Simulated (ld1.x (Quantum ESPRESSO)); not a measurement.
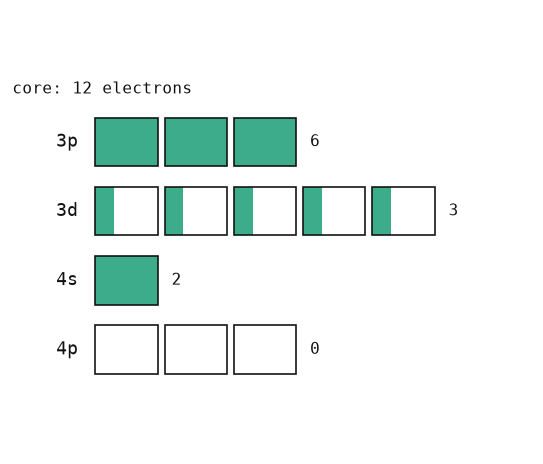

The valence shells of the reference configuration: a box for each of the 2l + 1 orbitals, shaded by the share of the shell that is filled, with the electron count at the right.

## Pseudopotential generation: V (part 1 of 2)

Vanadium (V, Z = 23), core [Ne] 3s2, reference valence 3p6 3d3 4s2 4p0, valence charge 11. Computed at this level: TM potential, PBEsol, scalar-relativistic, made with ld1.x (Quantum ESPRESSO) 7.5.

**Log**
```
     Program LD1 v.7.5
     --------------------------- All-electron run ----------------------------

     V
     scalar relativistic calculation

     atomic number is 23.00
     dft =PBESOL   lsd =0 sic =0 latt =0  beta=0.20 tr2=1.0E-14
     Exchange-correlation= PBESOL
                           (   1   4  10   8   0   0   0)
     mesh =1181 r(mesh) = 100.93793 a.u. xmin = -7.00 dx = 0.01250
     1 Ry =  13.60569312 eV, c = 137.03599908

     n l     nl                  e(Ry)          e(Ha)          e(eV)
     1 0     1S 1( 2.00)      -393.8337      -196.9169     -5358.3810
     2 0     2S 1( 2.00)       -44.2380       -22.1190      -601.8891
     2 1     2P 1( 6.00)       -36.9544       -18.4772      -502.7899
     3 0     3S 1( 2.00)        -5.1474        -2.5737       -70.0346
     3 1     3P 1( 6.00)        -3.2300        -1.6150       -43.9468
     3 2     3D 1( 3.00)        -0.3810        -0.1905        -5.1837
     4 0     4S 1( 2.00)        -0.3466        -0.1733        -4.7157
     4 1     4P 1( 0.00)        -0.1048        -0.0524        -1.4254

     final scf error:  4.9E-15 reached in  28 iterations

     Etot =   -1895.971570 Ry,    -947.985785 Ha,  -25796.007356 eV

     Ekin =    1913.287696 Ry,     956.643848 Ha,   26031.605244 eV
     Encl =   -4514.877961 Ry,   -2257.438980 Ha,  -61428.044020 eV
     Eh   =     793.754128 Ry,     396.877064 Ha,   10799.575083 eV
     Exc  =     -88.135434 Ry,     -44.067717 Ha,   -1199.143662 eV

     normalization and overlap integrals

     s(1S/1S) =  1.000000  <r> =   0.0665  <r2> =    0.0059  r(max) =   0.0435
     s(2S/2S) =  1.000000  <r> =   0.3085  <r2> =    0.1125  r(max) =   0.2565
     s(2P/2P) =  1.000000  <r> =   0.2743  <r2> =    0.0927  r(max) =   0.2074
     s(3S/3S) =  1.000000  <r> =   0.9493  <r2> =    1.0402  r(max) =   0.8204
     s(3P/3P) =  1.000000  <r> =   1.0173  <r2> =    1.2210  r(max) =   0.8411
     s(3D/3D) =  1.000000  <r> =   1.4493  <r2> =    2.8542  r(max) =   0.8954
     s(4S/4S) =  1.000000  <r> =   3.3373  <r2> =   12.8724  r(max) =   2.7580
     s(4P/4P) =  1.000000  <r> =   4.6680  <r2> =   25.8837  r(max) =   3.6310

     ------------------------ End of All-electron run ------------------------

     --------------------- Generating NC pseudopotential ---------------------

      Generating local potential from pseudized AE potential:
      Matching radius rcloc =   1.2500

      Local pseudo, rcloc= 1.239 Estimated cut-off energy=    16.06 Ry

      Computing core charge for nlcc:

       r > 0.50 : true rho core
      Core charge pseudized with two Bessel functions
      Integrated core pseudo-charge :   7.78

      Wfc   4S  rcut= 3.048  Using Troullier-Martins method

      Wfc   3P  rcut= 1.440  Using Troullier-Martins method

      Wfc   3D  rcut= 2.374  Using Troullier-Martins method

     ------------------- End of pseudopotential generation -------------------

     --------------------------- All-electron run ----------------------------

     V
     scalar relativistic calculation

     atomic number is 23.00
     dft =PBESOL   lsd =0 sic =0 latt =0  beta=0.20 tr2=1.0E-14
     Exchange-correlation= PBESOL
                           (   1   4  10   8   0   0   0)
     mesh =1181 r(mesh) = 100.93793 a.u. xmin = -7.00 dx = 0.01250
     1 Ry =  13.60569312 eV, c = 137.03599908

     n l     nl                  e(Ry)          e(Ha)          e(eV)
     1 0     1S 1( 2.00)      -393.8337      -196.9169     -5358.3810
     2 0     2S 1( 2.00)       -44.2380       -22.1190      -601.8891
     2 1     2P 1( 6.00)       -36.9544       -18.4772      -502.7899
     3 0     3S 1( 2.00)        -5.1474        -2.5737       -70.0346
     3 1     3P 1( 6.00)        -3.2300        -1.6150       -43.9468
     3 2     3D 1( 3.00)        -0.3810        -0.1905        -5.1837
     4 0     4S 1( 2.00)        -0.3466        -0.1733        -4.7157
     4 1     4P 1( 0.00)        -0.1048        -0.0524        -1.4254

     final scf error:  4.9E-15 reached in  28 iterations

     Etot =   -1895.971570 Ry,    -947.985785 Ha,  -25796.007356 eV

     Ekin =    1913.287696 Ry,     956.643848 Ha,   26031.605244 eV
     Encl =   -4514.877961 Ry,   -2257.438980 Ha,  -61428.044020 eV
     Eh   =     793.754128 Ry,     396.877064 Ha,   10799.575083 eV
     Exc  =     -88.135434 Ry,     -44.067717 Ha,   -1199.143662 eV

     normalization and overlap integrals

     s(1S/1S) =  1.000000  <r> =   0.0665  <r2> =    0.0059  r(max) =   0.0435
     s(2S/2S) =  1.000000  <r> =   0.3085  <r2> =    0.1125  r(max) =   0.2565
     s(2P/2P) =  1.000000  <r> =   0.2743  <r2> =    0.0927  r(max) =   0.2074
     s(3S/3S) =  1.000000  <r> =   0.9493  <r2> =    1.0402  r(max) =   0.8204
     s(3P/3P) =  1.000000  <r> =   1.0173  <r2> =    1.2210  r(max) =   0.8411
     s(3D/3D) =  1.000000  <r> =   1.4493  <r2> =    2.8542  r(max) =   0.8954
     s(4S/4S) =  1.000000  <r> =   3.3373  <r2> =   12.8724  r(max) =   2.7580
     s(4P/4P) =  1.000000  <r> =   4.6680  <r2> =   25.8837  r(max) =   3.6310

     ------------------------ End of All-electron run ------------------------

     Computing logarithmic derivative in   3.30612
     Computing logarithmic derivative in   3.30612
     Computing the partial wave expansion
     R is outside the sphere for l=    0 j= 0.00
     R is outside the sphere for l=    1 j= 0.00
     R is outside the sphere for l=    2 j= 0.00

     ---------------------- Testing the pseudopotential ----------------------

     V
     scalar relativistic calculation

     atomic number is 23.00   valence charge is 11.00
     dft =PBESOL   lsd =0 sic =0 latt =0  beta=0.20 tr2=1.0E-14
     mesh =1181 r(mesh) = 100.93793 xmin = -7.00 dx = 0.01250

     n l     nl             e AE (Ry)        e PS (Ry)    De AE-PS (Ry)
     2 1     3P   1( 6.00)       -3.23003       -3.23004        0.00001
     3 2     3D   1( 3.00)       -0.38100       -0.38100        0.00000
     1 0     4S   1( 2.00)       -0.34660       -0.34660        0.00000
     3 1     4P   1( 0.00)       -0.10476       -0.10466       -0.00010

     eps = 1.1E-15  iter =  6

     Etot =   -1895.971570 Ry,    -947.985785 Ha,  -25796.007356 eV
     Etotps =  -119.299521 Ry,     -59.649760 Ha,   -1623.152666 eV

     Ekin =      51.444335 Ry,      25.722167 Ha,     699.935832 eV
     Encl =    -206.095191 Ry,    -103.047596 Ha,   -2804.067929 eV
     Ehrt =      76.145175 Ry,      38.072587 Ha,    1036.007884 eV
     Ecxc =     -39.634908 Ry,     -19.817454 Ha,    -539.260390 eV
     (Ecc =     -24.638678 Ry,     -12.319339 Ha,    -335.226293 eV)
     Epseu=      -1.158931 Ry,      -0.579466 Ha,     -15.768063 eV

     ---------------------- End of pseudopotential test ----------------------
```

**Output of the test run (extracts)**
```
     ---------------------- Testing the pseudopotential ----------------------

     V
     scalar relativistic calculation

     atomic number is 23.00   valence charge is 11.00
     dft =PBESOL   lsd =0 sic =0 latt =0  beta=0.20 tr2=1.0E-14
     mesh =1181 r(mesh) = 100.93793 xmin = -7.00 dx = 0.01250

     n l     nl             e AE (Ry)        e PS (Ry)    De AE-PS (Ry)
     2 1     3P   1( 6.00)       -3.23003       -3.23004        0.00001
     3 2     3D   1( 3.00)       -0.38100       -0.38100        0.00000
     1 0     4S   1( 2.00)       -0.34660       -0.34660        0.00000
     3 1     4P   1( 0.00)       -0.10476       -0.10466       -0.00010

     eps = 1.7E-15  iter =  6

     Etot =   -1895.971570 Ry,    -947.985785 Ha,  -25796.007356 eV
     Etotps =  -119.299521 Ry,     -59.649760 Ha,   -1623.152667 eV

     Ekin =      51.444335 Ry,      25.722167 Ha,     699.935829 eV
     Encl =    -206.095191 Ry,    -103.047596 Ha,   -2804.067927 eV
     Ehrt =      76.145175 Ry,      38.072587 Ha,    1036.007883 eV
     Ecxc =     -39.634908 Ry,     -19.817454 Ha,    -539.260389 eV
     (Ecc =     -24.638678 Ry,     -12.319339 Ha,    -335.226293 eV)
     Epseu=      -1.158931 Ry,      -0.579466 Ha,     -15.768062 eV

     ---------------------- End of pseudopotential test ----------------------

     ---------------------- Testing the pseudopotential ----------------------

     V
     scalar relativistic calculation

     atomic number is 23.00   valence charge is 11.00
     dft =PBESOL   lsd =0 sic =0 latt =0  beta=0.20 tr2=1.0E-14
     mesh =1181 r(mesh) = 100.93793 xmin = -7.00 dx = 0.01250

     n l     nl             e AE (Ry)        e PS (Ry)    De AE-PS (Ry)
     2 1     3P   1( 6.00)       -3.78986       -3.78642       -0.00343
     3 2     3D   1( 3.00)       -0.93007       -0.93001       -0.00006
     1 0     4S   1( 1.00)       -0.80127       -0.80167        0.00039
     3 1     4P   1( 0.00)       -0.50029       -0.49966       -0.00063

     eps = 2.1E-16  iter =  9

     Etot =   -1895.401986 Ry,    -947.700993 Ha,  -25788.257764 eV
     Etotps =  -118.729801 Ry,     -59.364901 Ha,   -1615.401241 eV
     dEtot_ae =       0.569584 Ry
     dEtot_ps =       0.569719 Ry,   Delta E=      -0.000135 Ry

     Ekin =      51.845268 Ry,      25.922634 Ha,     705.390808 eV
     Encl =    -200.075237 Ry,    -100.037619 Ha,   -2722.162279 eV
     Ehrt =      70.375628 Ry,      35.187814 Ha,     957.509197 eV
     Ecxc =     -39.319358 Ry,     -19.659679 Ha,    -534.967117 eV
     (Ecc =     -24.638678 Ry,     -12.319339 Ha,    -335.226293 eV)
     Epseu=      -1.556102 Ry,      -0.778051 Ha,     -21.171850 eV

     ---------------------- End of pseudopotential test ----------------------

     ---------------------- Testing the pseudopotential ----------------------

     V
     scalar relativistic calculation

     atomic number is 23.00   valence charge is 11.00
     dft =PBESOL   lsd =0 sic =0 latt =0  beta=0.20 tr2=1.0E-14
     mesh =1181 r(mesh) = 100.93793 xmin = -7.00 dx = 0.01250

     n l     nl             e AE (Ry)        e PS (Ry)    De AE-PS (Ry)
     2 1     3P   1( 6.00)       -4.44263       -4.43789       -0.00474
     3 2     3D   1( 3.00)       -1.56314       -1.56624        0.00310
     1 0     4S   1( 0.00)       -1.29150       -1.29604        0.00454
     3 1     4P   1( 0.00)       -0.93631       -0.93654        0.00023

     eps = 7.0E-16  iter =  7

     Etot =   -1894.358087 Ry,    -947.179044 Ha,  -25774.054802 eV
     Etotps =  -117.683978 Ry,     -58.841989 Ha,   -1601.172095 eV
     dEtot_ae =       1.613483 Ry
     dEtot_ps =       1.615542 Ry,   Delta E=      -0.002059 Ry

     Ekin =      52.375981 Ry,      26.187990 Ha,     712.611523 eV
     Encl =    -193.025933 Ry,     -96.512967 Ha,   -2626.251610 eV
     Ehrt =      64.210071 Ry,      32.105036 Ha,     873.622524 eV
     Ecxc =     -39.005580 Ry,     -19.502790 Ha,    -530.697955 eV
     (Ecc =     -24.638678 Ry,     -12.319339 Ha,    -335.226293 eV)
     Epseu=      -2.238517 Ry,      -1.119259 Ha,     -30.456576 eV

     ---------------------- End of pseudopotential test ----------------------

     ---------------------- Testing the pseudopotential ----------------------

     V
     scalar relativistic calculation

     atomic number is 23.00   valence charge is 11.00
     dft =PBESOL   lsd =0 sic =0 latt =0  beta=0.20 tr2=1.0E-14
     mesh =1181 r(mesh) = 100.93793 xmin = -7.00 dx = 0.01250

     n l     nl             e AE (Ry)        e PS (Ry)    De AE-PS (Ry)
     2 1     3P   1( 6.00)       -5.67140       -5.65636       -0.01504  !
     3 2     3D   1( 2.00)       -2.71285       -2.68419       -0.02865  !
     1 0     4S   1( 0.00)       -2.01921       -2.11403        0.09482  !
     3 1     4P   1( 0.00)       -1.58483       -1.58842        0.00359

     eps = 5.2E-15  iter =  7

     Etot =   -1892.237664 Ry,    -946.118832 Ha,  -25745.204971 eV
     Etotps =  -115.572450 Ry,     -57.786225 Ha,   -1572.443283 eV
     dEtot_ae =       3.733906 Ry
     dEtot_ps =       3.727071 Ry,   Delta E=       0.006835 Ry

     Ekin =      48.435699 Ry,      24.217850 Ha,     659.001263 eV
     Encl =    -178.664980 Ry,     -89.332490 Ha,   -2430.860895 eV
     Ehrt =      53.823118 Ry,      26.911559 Ha,     732.300831 eV
     Ecxc =     -37.923644 Ry,     -18.961822 Ha,    -515.977466 eV
     (Ecc =     -24.638678 Ry,     -12.319339 Ha,    -335.226293 eV)
     Epseu=      -1.242643 Ry,      -0.621321 Ha,     -16.907015 eV

     ---------------------- End of pseudopotential test ----------------------

     ---------------------- Testing the pseudopotential ----------------------

     V
     scalar relativistic calculation

     atomic number is 23.00   valence charge is 11.00
     dft =PBESOL   lsd =0 sic =0 latt =0  beta=0.20 tr2=1.0E-14
     mesh =1181 r(mesh) = 100.93793 xmin = -7.00 dx = 0.01250

     n l     nl             e AE (Ry)        e PS (Ry)    De AE-PS (Ry)
     2 1     3P   1( 6.00)       -3.33436       -3.32959       -0.00477
     3 2     3D   1( 3.00)       -0.47849       -0.47795       -0.00054
     1 0     4S   1( 1.00)       -0.40720       -0.40788        0.00068
     3 1     4P   1( 1.00)       -0.15415       -0.15397       -0.00018

     eps = 6.3E-15  iter = 12

     Etot =   -1895.724039 Ry,    -947.862019 Ha,  -25792.639520 eV
     Etotps =  -119.051521 Ry,     -59.525760 Ha,   -1619.778460 eV
     dEtot_ae =       0.247531 Ry
     dEtot_ps =       0.248000 Ry,   Delta E=      -0.000468 Ry

     Ekin =      52.086123 Ry,      26.043062 Ha,     708.667811 eV
     Encl =    -205.121029 Ry,    -102.560514 Ha,   -2790.813770 eV
     Ehrt =      75.112875 Ry,      37.556438 Ha,    1021.962730 eV
     Ecxc =     -39.567737 Ry,     -19.783868 Ha,    -538.346484 eV
     (Ecc =     -24.638678 Ry,     -12.319339 Ha,    -335.226293 eV)
     Epseu=      -1.561754 Ry,      -0.780877 Ha,     -21.248747 eV

     ---------------------- End of pseudopotential test ----------------------

     ---------------------- Testing the pseudopotential ----------------------

     V
     scalar relativistic calculation

     atomic number is 23.00   valence charge is 11.00
     dft =PBESOL   lsd =0 sic =0 latt =0  beta=0.20 tr2=1.0E-14
     mesh =1181 r(mesh) = 100.93793 xmin = -7.00 dx = 0.01250

     n l     nl             e AE (Ry)        e PS (Ry)    De AE-PS (Ry)
     2 1     3P   1( 6.00)       -3.45740       -3.44298       -0.01442  !
     3 2     3D   1( 4.00)       -0.65780       -0.65967        0.00188
     1 0     4S   1( 0.00)       -0.68958       -0.68887       -0.00071
     3 1     4P   1( 0.00)       -0.41843       -0.41581       -0.00262

     eps = 6.6E-15  iter = 11

     Etot =   -1895.444999 Ry,    -947.722499 Ha,  -25788.842983 eV
     Etotps =  -118.774808 Ry,     -59.387404 Ha,   -1616.013593 eV
     dEtot_ae =       0.526572 Ry
     dEtot_ps =       0.524712 Ry,   Delta E=       0.001859 Ry

     Ekin =      54.662371 Ry,      27.331185 Ha,     743.719440 eV
     Encl =    -204.463680 Ry,    -102.231840 Ha,   -2781.870082 eV
     Ehrt =      73.560342 Ry,      36.780171 Ha,    1000.839444 eV
     Ecxc =     -39.802385 Ry,     -19.901192 Ha,    -541.539031 eV
     (Ecc =     -24.638678 Ry,     -12.319339 Ha,    -335.226293 eV)
     Epseu=      -2.731457 Ry,      -1.365728 Ha,     -37.163364 eV

     ---------------------- End of pseudopotential test ----------------------
```

(Continued in part 2.) Outcome of the run: generated, with a ghost state.

The calculation behind this took 2.3 s on one thread (processor not recorded).
